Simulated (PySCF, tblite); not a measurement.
# C₂H₂F₂: bond homolysis, part 2 of 2

tblite 0.8.0 and PySCF 2.14.0. Atoms count from 0. Earlier steps stand in the parts before.

## 12. Geometry optimisation with GFN2-xTB

This step treats C₂HF₂ radical, labelled `[CH]=C(F)F` (the label fixes atoms and charge, not where charge and spin sit).

Job settings and geometry (Å):

```
{"job": {"kind": "relax", "xc": "GFN2-xTB", "basis": "xTB"}, "charge": 0, "multiplicity": 2}
C      0.657700    -0.358900    -0.055600
C     -0.526400     0.294400     0.004300
F     -1.673600    -0.298700     0.086400
F     -0.656500     1.603200     0.039500
H      0.653400    -1.444500    -0.060600
```

Log:

```text
step      E/eV     max force
  0    -383.74385    4.199
  1    -383.84770    3.492
  2    -383.91894    0.742
  3    -383.92930    0.503
  4    -383.94949    0.481
  5    -383.95733    0.498
  6    -383.96934    0.370
  7    -383.97798    0.351
  8    -383.99131    0.371
  9    -384.00091    0.298
 10    -384.00572    0.177
 11    -384.00672    0.078
 12    -384.00711    0.075
 13    -384.00743    0.055
 14    -384.00751    0.020
 15    -384.00752    0.006
```

Step by step:

```tsv
step	energy from step 0 (eV)	largest force (eV/Å)
0	0.0000	4.1989
1	-0.1038	3.4916
2	-0.1751	0.7421
3	-0.1855	0.5035
4	-0.2056	0.4809
5	-0.2135	0.4979
6	-0.2255	0.3699
7	-0.2341	0.3506
8	-0.2475	0.3711
9	-0.2571	0.2984
10	-0.2619	0.1766
11	-0.2629	0.0783
12	-0.2633	0.0752
13	-0.2636	0.0552
14	-0.2637	0.0203
15	-0.2637	0.0064
```

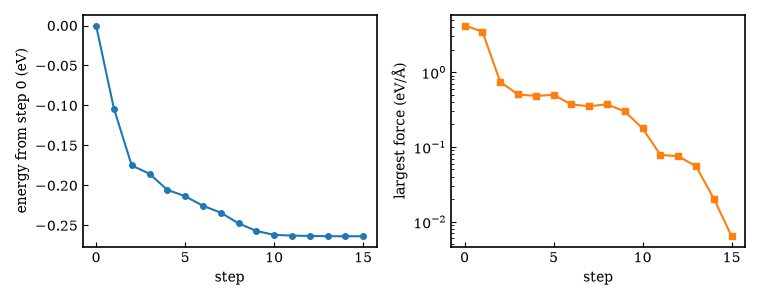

Energy and force, step by step.

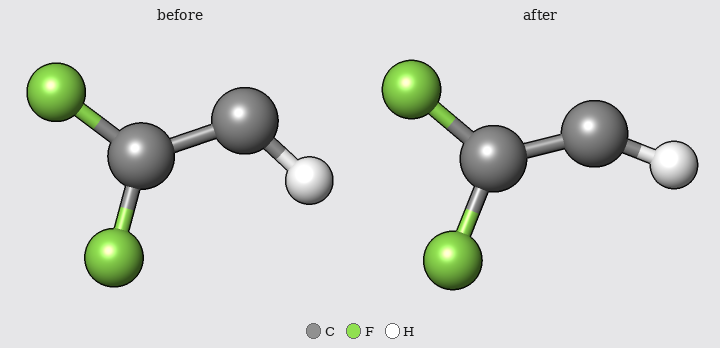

The geometry before (left) and after (right).

Distances of close pairs at the start and the end, largest changes first:

```tsv
bond	before (Å)	after (Å)	change (Å)
C0–C1	1.354	1.289	-0.065
C1–F2	1.294	1.348	+0.054
C0–H4	1.086	1.057	-0.029
C1–F3	1.316	1.325	+0.009
```

The end geometry stands in the next job.

## 13. Harmonic vibrations with GFN2-xTB

Job settings and geometry (Å):

```
{"job": {"kind": "ir", "xc": "GFN2-xTB", "basis": "xTB"}, "charge": 0, "multiplicity": 2}
C      0.519700    -0.443771    -0.049055
C     -0.549274     0.272994     0.019322
F     -1.809579    -0.200303     0.092839
F     -0.604703     1.596609     0.029586
H      0.898445    -1.430059    -0.078595
```

Log:

```text
mode    cm-1     km/mol
  1     346.7     16.08
  2     461.4     66.62
  3     468.7     12.48
  4     597.9     30.39
  5     632.7      9.49
  6     894.6    100.79
  7    1056.8    247.37
  8    1761.0    142.02
  9    3292.0     25.65
ZPE 56.893  H(298)-E 70.111  G(298)-E -13.662 kJ/mol  S 280.97 J/(mol K)
```

Which atoms move in the most intense modes:

```tsv
cm⁻¹	km/mol	atoms
347	16.1	H4 55 %, F2 18 %
461	66.6	C1 65 %, C0 19 %
469	12.5	F3 40 %, F2 36 %, C0 12 %, C1 11 %
598	30.4	C0 41 %, H4 37 %, F3 13 %
895	100.8	F2 43 %, C0 22 %, C1 18 %, F3 15 %
1057	247.4	C1 61 %, F3 29 %
1761	142.0	C1 59 %, C0 35 %
3292	25.6	H4 91 %
```

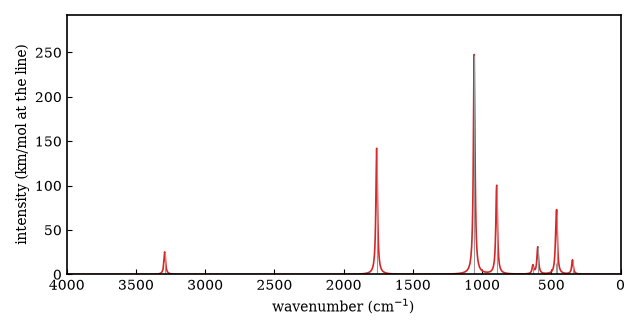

The infrared spectrum from these modes, unscaled. Lines are broadened to a width of 14 cm⁻¹ (Lorentzian).

## 14. Relaxing the molecule at PBE0-D3(BJ)/def2-SVP

This step treats C₂HF₂ radical, labelled `[CH]=C(F)F` (the label fixes atoms and charge, not where charge and spin sit).

Job settings and geometry (Å):

```
{"job": {"xc": "PBE0", "basis": "def2-SVP", "d3": "d3bj", "grid": 1, "kind": "geom"}, "charge": 0, "multiplicity": 2}
C      0.519700    -0.443771    -0.049055
C     -0.549274     0.272994     0.019322
F     -1.809579    -0.200303     0.092839
F     -0.604703     1.596609     0.029586
H      0.898445    -1.430059    -0.078595
```

Log:

```text
step   0  E = -275.88143135  max force = 0.046032
step   1  E = -275.88178979  max force = 0.018915
step   2  E = -275.88285142  max force = 0.010801
step   3  E = -275.88329595  max force = 0.003551
step   4  E = -275.88336900  max force = 0.003466
step   5  E = -275.88342562  max force = 0.001569
step   6  E = -275.88343221  max force = 0.000567
step   7  E = -275.88343536  max force = 0.000393
optimisation converged
```

Run time: 11 s. Hardware: 1 thread of Arm Neoverse V1, shared host.

The steps of the relaxation:

```tsv
step	energy from step 0 (eV)	largest force component (eV/Å)
0	0.0000	2.3671
1	-0.0098	0.9726
2	-0.0386	0.5554
3	-0.0507	0.1826
4	-0.0527	0.1782
5	-0.0543	0.0807
6	-0.0544	0.0292
7	-0.0545	0.0202
```

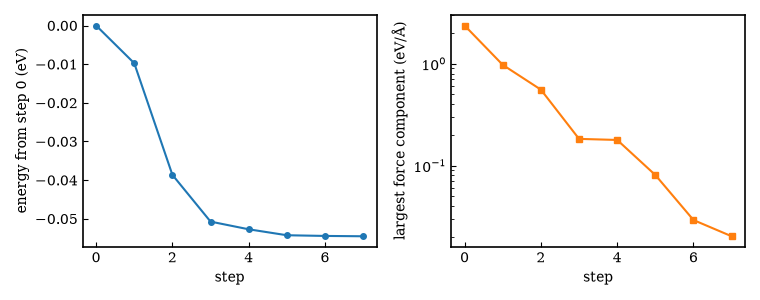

Energy and force, step by step.

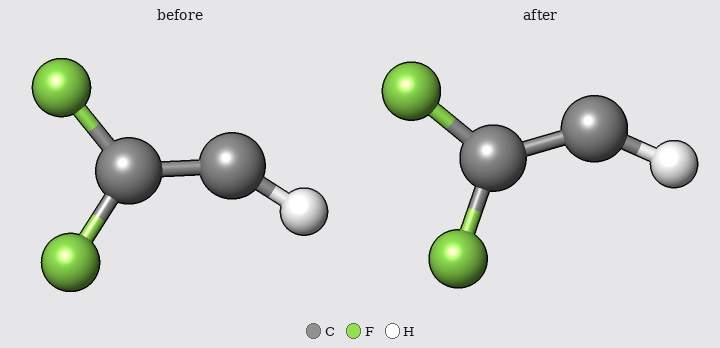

The geometry before (left) and after (right).

Close pairs (by a distance rule), those that changed most:

```tsv
bond	before (Å)	after (Å)	change (Å)
C1–F2	1.348	1.317	-0.031
C0–H4	1.057	1.083	+0.026
C0–C1	1.289	1.312	+0.023
C1–F3	1.325	1.310	-0.015
```

The next job starts from the end point, and lists it.

```tsv
at the end point	value
point group (found at 0.08 Å tolerance)	Cs
rotational constants (GHz, main isotopes)	11.655, 10.954, 5.647
dipole moment (D)	1.12
⟨S²⟩	0.763
```

## 15. Harmonic vibrations (C2HF2 radical): PBE0-D3(BJ)/def2-SVP

Job settings and geometry (Å):

```
{"job": {"xc": "PBE0", "basis": "def2-SVP", "d3": "d3bj", "grid": 2, "kind": "hessian"}, "charge": 0, "multiplicity": 2}
C      0.603035    -0.234526    -0.022846
C     -0.624663     0.225406     0.019187
F     -1.714542    -0.514279     0.014858
F     -0.945804     1.494676     0.070707
H      1.137142    -1.175665    -0.068218
```

Log:

```text
coarse grid: 4968 points
cycle   1  E = -275.7760823853  dE =  5.811e-01  |g| = 4.366e-01  |ddm| = 1.723e+00
cycle   2  E = -275.7212044111  dE =  5.488e-02  |g| = 5.996e-01  |ddm| = 6.794e-01
cycle   3  E = -275.8453251068  dE = -1.241e-01  |g| = 3.076e-02  |ddm| = 4.110e-01
cycle   4  E = -275.8458336858  dE = -5.086e-04  |g| = 1.822e-02  |ddm| = 5.013e-02
cycle   5  E = -275.8460240012  dE = -1.903e-04  |g| = 8.409e-03  |ddm| = 2.425e-02
cycle   6  E = -275.8461000222  dE = -7.602e-05  |g| = 2.993e-03  |ddm| = 1.318e-02
cycle   7  E = -275.8461314367  dE = -3.141e-05  |g| = 1.698e-03  |ddm| = 1.102e-02
cycle   8  E = -275.8461436118  dE = -1.218e-05  |g| = 5.891e-04  |ddm| = 9.055e-03
cycle   9  E = -275.8461448066  dE = -1.195e-06  |g| = 4.838e-04  |ddm| = 3.092e-03
final grid: 51000 points
cycle  10  E = -275.8834767512  dE = -1.258e-05  |g| = 3.113e-03  |ddm| = 7.708e-03
cycle  11  E = -275.8834738950  dE =  2.856e-06  |g| = 4.365e-03  |ddm| = 5.077e-03
cycle  12  E = -275.8834805407  dE = -6.646e-06  |g| = 2.639e-04  |ddm| = 2.907e-03
cycle  13  E = -275.8834805729  dE = -3.218e-08  |g| = 8.192e-05  |ddm| = 3.103e-04
cycle  14  E = -275.8834805770  dE = -4.065e-09  |g| = 5.168e-05  |ddm| = 1.204e-04
cycle  15  E = -275.8834805795  dE = -2.526e-09  |g| = 1.791e-05  |ddm| = 7.303e-05
cycle  16  E = -275.8834805808  dE = -1.266e-09  |g| = 1.108e-05  |ddm| = 7.902e-05
cycle  17  E = -275.8834805811  dE = -2.785e-10  |g| = 6.676e-06  |ddm| = 3.524e-05
cycle  18  E = -275.8834805811  dE = -9.004e-11  |g| = 1.288e-06  |ddm| = 2.545e-05
converged SCF energy = -275.8834805811

mode    cm-1
  1     422.9
  2     562.5
  3     578.1
  4     636.1
  5     741.3
  6     999.9
  7    1317.5
  8    1806.2
  9    3367.3
ZPE 62.397  H(298)-E 74.751  G(298)-E -7.616 kJ/mol  S 276.26 J/(mol K)
```

It took 32 s on 1 thread of Arm Neoverse V1, shared host; peak memory 0.91 GiB.

Zero-point energy 62.40 kJ/mol (xTB gave 56.89).

## 16. Single point (C₂HF₂ radical): M06-2X/def2-TZVP

Geometry: PBE0-D3(BJ)/def2-SVP.

Job settings and geometry (Å):

```
{"job": {"kind": "sp", "xc": "M06-2X", "basis": "def2-TZVP", "grid": 3}, "charge": 0, "multiplicity": 2}
C      0.603035    -0.234526    -0.022846
C     -0.624663     0.225406     0.019187
F     -1.714542    -0.514279     0.014858
F     -0.945804     1.494676     0.070707
H      1.137142    -1.175665    -0.068218
```

Log:

```text
coarse grid: 23432 points
cycle   1  E = -276.3153461759  dE =  6.765e-01  |g| = 4.413e-01  |ddm| = 1.374e+00
cycle   2  E = -276.3081348450  dE =  7.211e-03  |g| = 5.074e-01  |ddm| = 4.627e-01
cycle   3  E = -276.3891205687  dE = -8.099e-02  |g| = 3.127e-02  |ddm| = 2.145e-01
cycle   4  E = -276.3899232433  dE = -8.027e-04  |g| = 1.280e-02  |ddm| = 3.528e-02
cycle   5  E = -276.3901283461  dE = -2.051e-04  |g| = 7.914e-03  |ddm| = 2.064e-02
cycle   6  E = -276.3901943118  dE = -6.597e-05  |g| = 4.012e-03  |ddm| = 8.782e-03
cycle   7  E = -276.3902314697  dE = -3.716e-05  |g| = 1.754e-03  |ddm| = 8.542e-03
cycle   8  E = -276.3902424494  dE = -1.098e-05  |g| = 7.670e-04  |ddm| = 5.221e-03
cycle   9  E = -276.3902449466  dE = -2.497e-06  |g| = 2.454e-04  |ddm| = 3.093e-03
final grid: 66568 points
cycle  10  E = -276.3907117072  dE = -5.459e-06  |g| = 9.777e-04  |ddm| = 9.778e-03
cycle  11  E = -276.3907118268  dE = -1.196e-07  |g| = 8.880e-04  |ddm| = 1.330e-03
cycle  12  E = -276.3907120753  dE = -2.486e-07  |g| = 1.621e-04  |ddm| = 5.130e-04
cycle  13  E = -276.3907120920  dE = -1.661e-08  |g| = 5.336e-05  |ddm| = 2.039e-04
cycle  14  E = -276.3907120945  dE = -2.523e-09  |g| = 2.049e-05  |ddm| = 6.072e-05
converged SCF energy = -276.3907120945
```

It took 10 s on 1 thread of Arm Neoverse V1, shared host; peak memory 0.52 GiB.

## 17. Bond homolysis: M06-2X/def2-TZVP

This step combines the energies above: geometries from PBE0-D3(BJ)/def2-SVP, zero-point and thermal terms from PBE0-D3(BJ)/def2-SVP.

Job settings and geometry (Å):

```
{"job": {"kind": "bd", "cap": 8, "geom": {"xc": "PBE0", "basis": "def2-SVP", "d3": "d3bj", "grid": 1}, "hess": 1, "level": {"xc": "M06-2X", "basis": "def2-TZVP", "grid": 3}}, "charge": 0, "multiplicity": 1}
C      0.641440    -0.352771    -0.050300
C     -0.515665     0.285766     0.027303
F     -1.691030    -0.291100     0.083247
F     -0.654008     1.588556     0.060130
H      1.568383     0.215830    -0.092157
H      0.656608    -1.440685    -0.071912
```

Output (the driver's rows laid out field by field):

```text
homolysis bond by bond, M06-2X/def2-TZVP // PBE0-D3(BJ)/def2-SVP

row 1
  atoms                   1 2
  elements                C F
  length                  1.3105
  fragments               formula C2H2F, charge 0, multiplicity 2, smiles C=[C]F, kept yes, pieces 1, point_group Cs, largest_spin C 0.958; formula F, charge 0, multiplicity 2, smiles [F], kept yes, pieces 1
  electronic              553.46
  zero_kelvin             537.46
  enthalpy                542.84
  free_energy             497.53

row 2
  atoms                   0 4
  elements                C H
  length                  1.0882
  fragments               formula C2HF2, charge 0, multiplicity 2, smiles [CH]=C(F)F, kept yes, pieces 1, point_group Cs, largest_spin C 1.065; formula H, charge 0, multiplicity 2, smiles [H], kept yes, pieces 1
  electronic              515.4
  zero_kelvin             480.34
  enthalpy                486.71
  free_energy             449.01
```

Wall time 2.1 min (1 thread of Arm Neoverse V1, shared host).

Some single points behind these values are not shown above.

Dissociation energies (kJ/mol, gas phase, 298 K for the thermal columns):

```tsv
bond	fragments	electronic	enthalpy	free energy
C1–F2	C=[C]F + [F]	553.5	542.8	497.5
C0–H4	[CH]=C(F)F + [H]	515.4	486.7	449.0
```

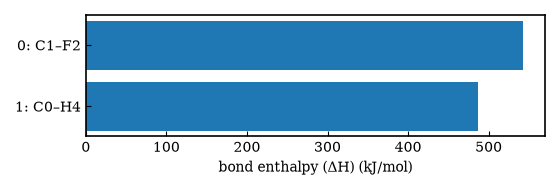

Dissociation energies, as enthalpies.

## 18. What came out

This closing draws on all 2 parts.

| quantity | value |
| --- | --- |
| strongest single infrared mode (GFN2-xTB) | 1201 cm⁻¹, 288 km/mol |
| zero-point energy (GFN2-xTB) | 22.1 kcal/mol |
| point group | C2v |
| rotational constants (main isotopes) | 11.09, 10.47, 5.39 GHz |
| bond enthalpy (ΔH), C1–F2 (M06-2X/def2-TZVP) | 542.8 kJ/mol |
| bond enthalpy (ΔH), C0–H4 (M06-2X/def2-TZVP) | 486.7 kJ/mol |

What this shows: No mode is imaginary among the 12: a minimum at this level. The strongest single mode, at 1201 cm⁻¹, moves mainly C1. Unscaled tight-binding wavenumbers are off by several per cent, some by more. Its intensities can rank the bands wrongly. Over 6 steps the energy fell by 0.026 eV; of the close pairs, C0–H4 changed most, 1.072 to 1.088 Å (PBE0/def2-SVP). At M06-2X/def2-TZVP the bond enthalpy (ΔH) runs from 486.7 kJ/mol (C0–H4) to 542.8 kJ/mol (C1–F2).
